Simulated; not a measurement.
**CH$_{4}$AlNO: density, localisation and related maps**

Input file:

```
crystal:
  periodic: [false, false, false]
  atoms:
    - {symbol: N, position_ang: [-1.246490, 1.457523, 0.273193]}
    - {symbol: C, position_ang: [0.012610, 1.299125, 0.145440]}
    - {symbol: Al, position_ang: [0.809709, -0.484812, -0.132332]}
    - {symbol: O, position_ang: [-0.411028, -1.660792, -0.162199]}
    - {symbol: H, position_ang: [-1.736978, 0.560976, 0.211357]}
    - {symbol: H, position_ang: [0.599070, 2.226541, 0.202732]}
    - {symbol: H, position_ang: [2.338473, -0.857922, -0.310210]}
    - {symbol: H, position_ang: [-0.273168, -2.597736, -0.283881]}
basis:
  gaussian: {orbitals: def2-TZVPP}
hamiltonian: {xc: pbe0, dispersion: d4}
output: {orbitals: {seedname: orbitals}}
```

Launched as:

```sh
dft run in.yaml --threads 2 --pin off --events-out ev --progress --plain --max-ram 4352MiB
```

Geometry: PBE0-D4/def2-TZVP.

Theory: RKS PBE0-D4/def2-TZVPP.

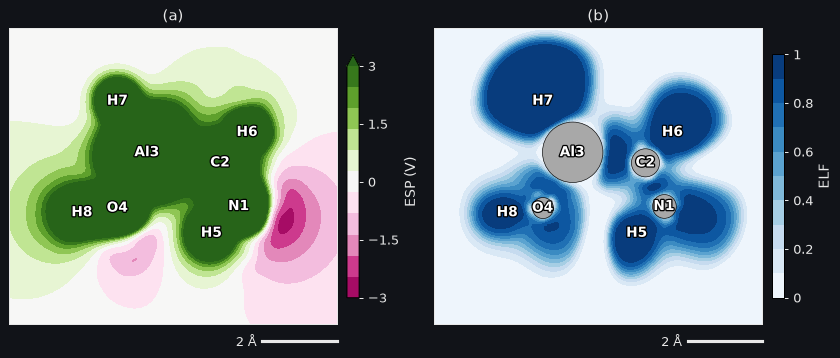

Figure 1. (a) electrostatic potential; (b) ELF on the molecular plane. Grey discs cover the atomic cores in the ELF map.

### What does the map show?

- The section cuts through N, C, Al, O and H sites.
- C–N (1.28 Å): the ELF peaks at about 0.90 between the atoms (localised, covalent bonding).
- Al–O (1.70 Å): the ELF peaks at about 0.90 in the valence shell of O, 0.6 Å from its nucleus, and is about 0.50 at the midpoint.
- C–Al (1.97 Å): the ELF peaks at about 1 between the atoms (a polar covalent bond).
- O–H (0.95 Å): the ELF climbs to about 1 towards the hydrogen, as it does in any bond to H; an ordinary covalent bond to hydrogen.
- N–H (1.02 Å): the ELF climbs to about 1 towards the hydrogen (a covalent bond by its length).
- The ELF also peaks beside O4 and N1, away from the bonds: lone-pair regions.
- In this plane, outside the dense part of the molecule, the potential is most negative (−2.7 V) near N1.

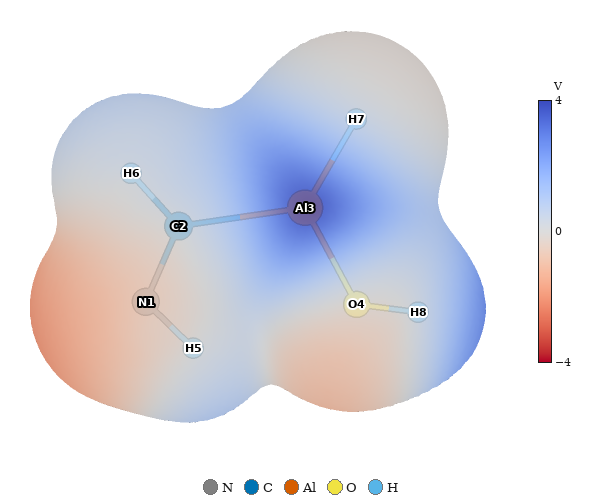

Figure 2. The molecular electrostatic potential painted on the density surface at 0.002 e/bohr³, seen across its widest extent; red is negative and blue positive.

### Describe the electrostatic potential map.

The most negative region (about −2.0 V) lies over N1, the most positive (about +3.5 V) over Al3. N1 is a likely acceptor of a hydrogen bond.

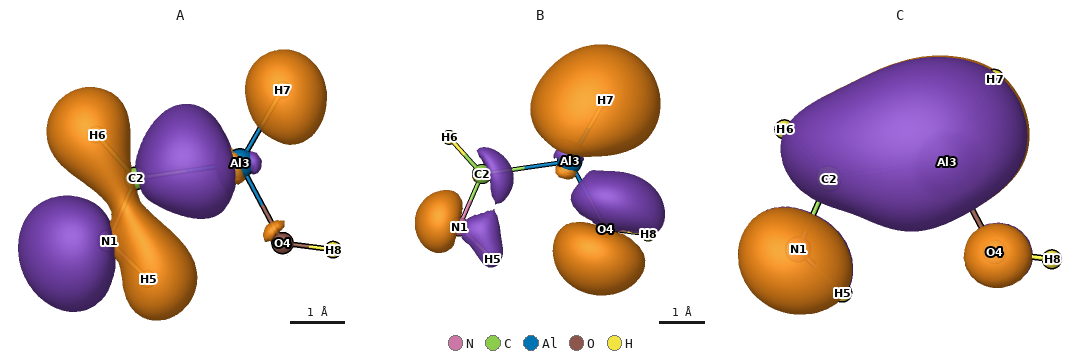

Figure 3. Three frontier orbitals at ±0.08 Å⁻³ᐟ² (orange and purple are the two phases), in no order.

### Which picture is the HOMO−1, the HOMO and the LUMO?

B is the HOMO−1 (−9.19 eV). It lies mainly on O4 (about 40 %), H7 (about 30 %) and Al3 (about 25 %); it is symmetric in the molecular plane (an in-plane orbital: σ, lone-pair or in-plane π type). A is the HOMO (−6.73 eV). It lies mainly on N1 (about 45 %), C2 (about 20 %), Al3 (about 10 %), H6 (about 5 %) and H5 (about 5 %); it is symmetric in the molecular plane (an in-plane orbital: σ, lone-pair or in-plane π type). C is the LUMO (−1.68 eV). Its weight (Hirshfeld) is mainly on Al3 (about 50 %), N1 (about 20 %) and C2 (about 20 %); it changes sign across the molecular plane (π type); π-bonding across C2–Al3; π-antibonding (a node) across N1–C2.

### What is the HOMO–LUMO gap?

5.05 eV between the orbital energies.

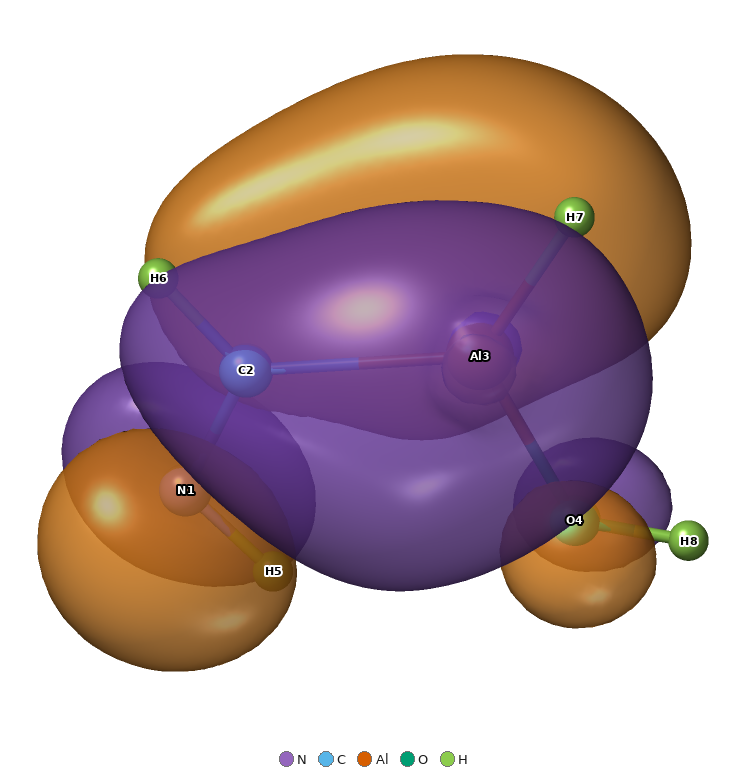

Figure 4. The LUMO at ±0.06 Å⁻³ᐟ² (orange and purple are the two phases), seen at a tilt.

### Where does this orbital lie, and at what energy?

It lies mainly on Al3 (about 50 %), N1 (about 20 %) and C2 (about 20 %); it changes sign across the molecular plane (π type); π-bonding across C2–Al3; π-antibonding (a node) across N1–C2. Its energy is −1.68 eV.

The PBE0-D4/def2-TZVPP single point behind this (8 atoms in its input) needed 2.1 s of wall time on 2 threads of Arm Neoverse V2. The host was shared with other jobs. The program was a development build.
